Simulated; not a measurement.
**Single-point calculation of LaAgS2**

- system: LaAgS2 (P4/mmm, 4 atoms in the cell)
- method: DFT, PBE, plane waves, PAW, no spin polarisation

The structure was built on a prototype by a generator; it need not be a known phase. The geometry comes from this level: r2SCAN. It belongs to a series of runs on one base structure; here: basis.ecutwfc = 500. Figures and captions count atoms from 1; the log counts them from 0 in places.

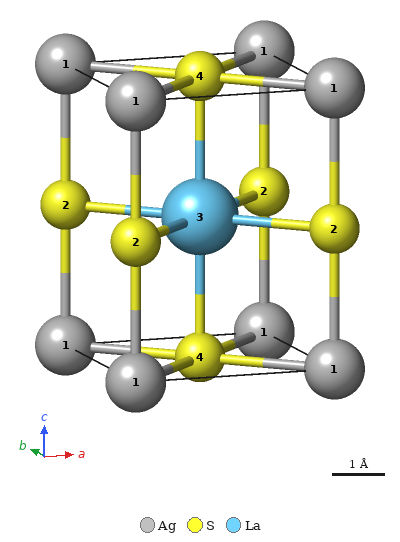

*The input geometry (ball-and-stick view of the cell of the calculation, seen at an oblique angle; atoms are numbered from 1 in the order of the input). An atom can appear more than once, as a periodic image.*

Near neighbours in the periodic cell (some may lie outside the picture): Ag has 6 S at 2.80 to 2.92 Å; S has 2 Ag at 2.80 Å and 4 La at 2.92 Å; La has 6 S at 2.80 to 2.92 Å; S has 4 Ag at 2.92 Å and 2 La at 2.80 Å.

Input file
```yaml
crystal:
  lattice:
    - [4.1300216886, 0.0, 0.0]
    - [0.0, 4.1300216886, 0.0]
    - [0.0, 0.0, 5.604898326]
  atoms:
    - { symbol: Ag, position: [0.0, 0.0, 0.0] }
    - { symbol: S, position: [0.0, 0.0, 0.5] }
    - { symbol: La, position: [0.5, 0.5, 0.5] }
    - { symbol: S, position: [0.5, 0.5, 0.0] }
kpoints:
  mp_grid: { grid: [4, 4, 4] }
hamiltonian:
  xc: pbe
scf:
  occupations: { method: fermi_dirac, width: 0.02 }
  n_extra_bands: 5
output:
  forces: true
  stress: true
  eigenvalues: true
basis:
  ecutwfc: 500
```

Run as:
```bash
dft run input.yaml --threads 4 --pin off --max-ram 3686MiB --backend cpu --events-out ev --progress --plain --runs-dir out
```

The program's output
```
scf.n_extra_bands = 5 over 21 filled bands (N_el = 42.0): the run solves 26 bands
Engine: dft, aarch64-unknown-linux-gnu
Pseudopotentials: kind: paw
Pseudopotential: Ag, paw, valence charge 19, recommended cutoff 420 eV (normal), Ag.paw
Pseudopotential: S, paw, valence charge 6, recommended cutoff 420 eV (normal), S.paw
Pseudopotential: La, paw, valence charge 11, recommended cutoff 420 eV (normal), La.paw
Functional definition: PBE
  parameter kappa = 0.804
  parameter beta = 0.06672455060314922
  exchange = pbe_x(kappa = kappa, mu = beta*pi^2/3)
  correlation = pbe_c(beta = beta)
Crystal: 4 atoms, lattice volume = 95.603 Å³
Basis set: ecut = 500 eV, 2437 PW (Γ), exchange–correlation on 64×64×90 points (8 copies of the dense FFT grid, shifted against one another)
Bands: 26, of which v1, the nominal top of the filled ones, is band 21 counted from 1 (20 counted from 0)
Symmetry: 16 space group operations
Space group: P4/mmm (ITA 123), of the structure as read, at distance tolerance 4.6e-5 Å
k-points: 18 of 64
Non-local potential: Ag, projectors of the file, l = 0: 3, l = 1: 2, l = 2: 2, l = 3: 1
Non-local potential: S, projectors of the file, l = 0: 2, l = 1: 2, l = 2: 2
Non-local potential: La, projectors of the file, l = 0: 3, l = 1: 2, l = 2: 2, l = 3: 3
PAW form: soft (Blöchl's): semilocal exchange-correlation on the pseudo side does not see the compensation charge
PAW one-centre angular grid: Ag, 590 points (default); XC on 64 Gauss nodes
PAW one-centre angular grid: S, 110 points (default); XC on 64 Gauss nodes
PAW one-centre angular grid: La, 590 points (default); XC on 64 Gauss nodes
Initial density: superposition of atomic densities (neutral atoms: chi_scale 0, normalization atom), corrected by the library's trained network
Initial wavefunctions: pseudopotential atomic-orbital guess
Functional: x = pbe(κ = 0.804, μ = 0.2195149727645171), c = pbe(β = 0.06672455060314922)
SCF iter   1: F=—  HF=-15649.911679 eV  |F-HF|=—  |Δ(HF+E_count)|=         —  Δρ=2.74e-3  dr2=1.68e-2  ethr=1.77e-3  ⟨swp⟩=5.3  Hψ=1776  notcnv=0
preconditioner: auto → Kerker (q_TF=auto, 2.379 Å⁻¹)  [metal: Δε(μ)=0.025 eV  Ē_g=8.673 eV  σ=0.020 eV  W_gap=0.28  n_scr=20 (ndim 8)  ℏωp=21.5 eV  f_vac=0.000  D(μ)=2.03/eV (n_scr^D=14)]
SCF iter   2: F=—  HF=-15649.910570 eV  |F-HF|=—  |Δ(HF+E_count)|=   1.11e-3  Δρ=1.38e-3  dr2=6.43e-3  ethr=4.00e-5  ⟨swp⟩=2.7  Hψ=881  notcnv=0  defer=13
SCF iter   3: F=—  HF=-15649.909502 eV  |F-HF|=—  |Δ(HF+E_count)|=   1.07e-3  Δρ=6.46e-4  dr2=1.73e-3  ethr=1.53e-5  ⟨swp⟩=2.2  Hψ=600  notcnv=0  defer=13
SCF iter   4: F=—  HF=-15649.909125 eV  |F-HF|=—  |Δ(HF+E_count)|=   3.77e-4  Δρ=3.72e-4  dr2=1.19e-4  ethr=4.13e-6  ⟨swp⟩=2.3  Hψ=734  notcnv=0  defer=13
SCF iter   5: F=—  HF=-15649.909131 eV  |F-HF|=—  |Δ(HF+E_count)|=   5.29e-6  Δρ=1.57e-4  dr2=6.75e-5  ethr=2.84e-7  ⟨swp⟩=2.0  Hψ=690  notcnv=0  defer=13
SCF iter   6: F=—  HF=-15649.909075 eV  |F-HF|=—  |Δ(HF+E_count)|=   5.61e-5  Δρ=4.18e-5  dr2=2.18e-6  ethr=1.61e-7  ⟨swp⟩=2.4  Hψ=631  notcnv=0  defer=13
SCF iter   7: F=—  HF=-15649.909075 eV  |F-HF|=—  |Δ(HF+E_count)|=   3.55e-7  Δρ=1.54e-5  dr2=4.08e-7  ethr=5.19e-9  ⟨swp⟩=2.0  Hψ=697  notcnv=0  defer=13
SCF iter   8: F=-15649.909075 eV  HF=-15649.909075 eV  |F-HF|=9.18e-9  |Δ(HF+E_count)|=   1.40e-7  Δρ=5.64e-6  dr2=4.61e-8  ethr=2.38e-10  ⟨swp⟩=7.4  Hψ=1938  notcnv=0
SCF 1 converged in 8 iterations: F = -15649.909075 eV  dr2 = 4.61e-8
  greatest PAW one-centre occupation: 1.000 electrons in one spin orbital (limit 2), on the Ag atom at site 0 (counted from 0), in its partial waves of l = 0
```

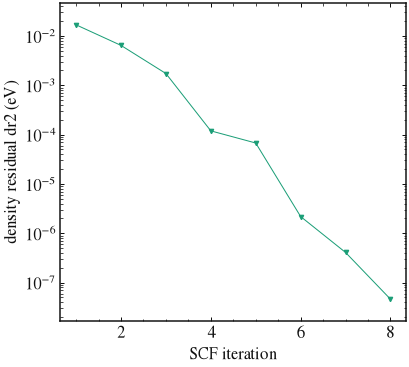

*Convergence of the self-consistent field: density residual dr2 against the SCF iteration.*

The residual falls at every step.

```
SCF converged after 8 iterations
Free energy (F): -15649.909075 eV
Harris-Foulkes:  -15649.909075 eV  (|F-HF|=9.18e-9)
Internal energy: -15649.906043 eV  (E = F + TS)
E sigma→0 (E₀):  -15649.907559 eV
Entropy (-TS):   -0.003032 eV (-0.758 meV/atom)
Fermi energy:    9.507374 eV
--- Per-component energies (eV) ---
  E_band       = -383.802836
  E_kinetic    = 932.332020
  E_local      = -3905.132154  (includes V_loc(G=0)·N_el)
  E_nonlocal   = 236.529842
  E_hartree    = 1698.965271
  E_xc         = -517.324085
  E_vxc        = -555.730674  (∫ρ·V_xc dr)
  E_paw        = -10522.410423  (= ΣΔE_a)
  E_vpaw       = -489.720298  (= ΣTr[D̂ρ^β])
  E_aug_tail   = 0.000061  (compensation charges beyond the density's cutoff)
  E_ewald      = -3572.866576
  E_smearing   = -0.003032  (= −TS)
  E_closure    = -0.000000  (closes the sum)
  Σ components = -15649.909075   (vs F -15649.909075, Δ=0.00e0)
--- Forces (eV/Å), atoms counted from 1 ---
  atom   1  Ag    -0.00000000     0.00000000     0.00000000
  atom   2  S      0.00000000     0.00000000     0.00000000
  atom   3  La     0.00000000    -0.00000000    -0.00000000
  atom   4  S     -0.00000000    -0.00000000    -0.00000000
  max |Σ_I F_I| component: 1.46e-29 eV/Å
--- Stress (GPa, compression-positive) ---
       -0.256685       0.000000      -0.000000
        0.000000      -0.256685       0.000000
       -0.000000       0.000000       0.148374
  P = ⅓ Tr σ = -0.1217 GPa (-1.217 kbar)
--- Band table (eV; the first three rows and the last of 18) ---
  k-point 0: bands = ["-81.3124", "-44.8783", "-44.7909", "-44.7909", "-22.8865", "-6.7231", "-6.5806", "-6.5806", "-3.3127", "-2.5098", "6.0499", "6.1845", "6.2089", "6.2089", "6.2772", "6.3391", "7.1604", "7.1604", "8.0057", "8.0057", "8.2124", "9.4725", "10.2809", "11.8045", "11.9873", "12.1126"]
  k-point 1: bands = ["-81.3124", "-44.8783", "-44.7909", "-44.7909", "-22.8858", "-6.8496", "-6.5796", "-6.5796", "-3.2495", "-2.1758", "5.2247", "6.0619", "6.1042", "6.1042", "6.2790", "6.6490", "7.3326", "7.3326", "7.5173", "7.8431", "7.8431", "9.4554", "11.2897", "11.7967", "11.9883", "12.0162"]
  k-point 2: bands = ["-81.3124", "-44.8783", "-44.7909", "-44.7909", "-22.8851", "-6.9636", "-6.5786", "-6.5786", "-3.1984", "-1.8104", "4.7806", "5.9679", "6.0209", "6.0209", "6.0741", "6.2809", "7.5090", "7.5831", "7.5831", "7.5956", "7.5956", "9.4380", "11.7888", "11.9779", "11.9779", "11.9894"]
  k-point 17: bands = ["-81.3123", "-44.8783", "-44.7915", "-44.7915", "-22.8353", "-6.9190", "-6.9190", "-6.8595", "-3.1411", "-1.5294", "4.8712", "5.8471", "5.8471", "6.2108", "6.2108", "6.3643", "6.5426", "6.6363", "7.4736", "7.4736", "7.5519", "11.8331", "11.8331", "11.9413", "11.9413", "12.0483"]
```

Results in brief

- outcome: converged
- space group (tolerance 0.01 Å): P4/mmm (123)
- electrons treated: 42
- free energy: −15649.9091 eV
- Fermi energy: 9.507 eV
- band gap: none (metallic)
- pressure: −0.12 GPa
- largest force (length of the vector): under 0.001 eV/Å
- hardware: 4 threads of Arm Neoverse V1, 112 GiB of memory available, shared host
- wall time: 1.3 s (CPU time 4.5 s)
- peak memory: 0.46 GiB

Settings chosen away from the usual ones: basis.ecutwfc = 500.
